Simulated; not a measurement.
## Single-point calculation, with input and output: CH₃AlO

The run: single-point calculation of CH₃AlO. Method and program: RPA (PBE)/def2-SVP, RKS.

The geometry was optimised with r2SCAN/def2-SVP.

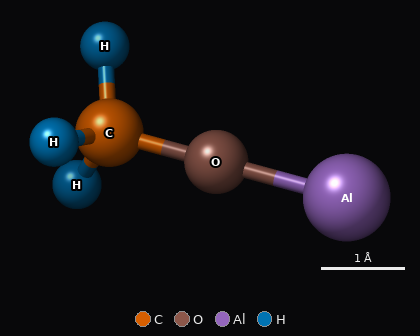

Fig. 1: The structure (ball-and-stick view, seen at a tilt). Sticks mark near contacts.

The input:
```yaml
crystal:
  periodic: [false, false, false]
  atoms:
    - symbol: C
      position_ang: [0.311806, 1.378618, -0.720911]
    - symbol: O
      position_ang: [0.086688, 0.110037, -0.201862]
    - symbol: Al
      position_ang: [-0.187660, -1.435961, 0.430700]
    - symbol: H
      position_ang: [0.703875, 1.323405, -1.752741]
    - symbol: H
      position_ang: [-0.621255, 1.970376, -0.746326]
    - symbol: H
      position_ang: [1.046646, 1.934526, -0.110659]
basis:
  gaussian:
    orbitals: def2-SVP
total_charge: 0
hamiltonian:
  xc: pbe
correlation:
  method: rpa
  frozen_orbitals: {Al: 5, C: 1, H: 0, O: 1}
```

Launched with:
```bash
dft run input.yaml --threads 1 --pin off --max-ram 3480MiB --events-out events.jsonl --progress --plain --runs-dir runs
```

The program's output:
```
Functional definition: PBE
  name "PBE"
  parameter kappa = 0.804
  parameter beta = 0.06672455060314922
  exchange = pbe_x(kappa = kappa, mu = beta*pi^2/3)
  correlation = pbe_c(beta = beta)
591 factors; integrals over basis functions are off by at most 1.2e-3 eV
mean field evaluation 1: about -9710.8966 eV, gradient 5.9e1 eV
mean field evaluation 2: about -9710.8942 eV, gradient 5.9e1 eV
mean field evaluation 4: about -9716.9302 eV, gradient 2.5e1 eV
mean field evaluation 8: about -9718.5382 eV, gradient 5.7e-1 eV
mean field evaluation 16: about -9718.5372 eV, gradient 5.3e-5 eV
mean field evaluation 32: about -9644.1495 eV, gradient 5.8e1 eV
mean field -9718.53722762 eV, -357.1496556538 hartree, gradient 2.1e-6 eV, S^2 0.000000; 0 other end points of the search recorded, 0 dependent functions left out
7 core orbitals not correlated: weight in the atoms' cores, before any rotation towards them, 1.000 or more for the frozen orbitals, at most 0.000 for the correlated occupied ones
reference -9693.54710530 eV, -356.2312855977 hartree; 8, 8 occupied and 46, 46 virtual orbitals, 591 factors
Total energy: -9710.36103432 eV, -356.8491860920 hartree
```

Results in brief:

```json
{"quantity": "outcome", "value": "converged"}
{"quantity": "total energy", "value": "−356.849186 hartree"}
{"quantity": "SCF energy", "value": "−357.149657 hartree"}
{"quantity": "correlation energy", "value": "−0.617900 hartree"}
{"quantity": "basis functions", "value": "61"}
{"quantity": "SCF solution under orbital rotations", "value": "stable"}
{"quantity": "hardware", "value": "1 thread of Arm Neoverse V1, 24 GiB of memory available, shared host"}
{"quantity": "wall time", "value": "1.9 s"}
{"quantity": "peak memory", "value": "0.11 GiB"}
```
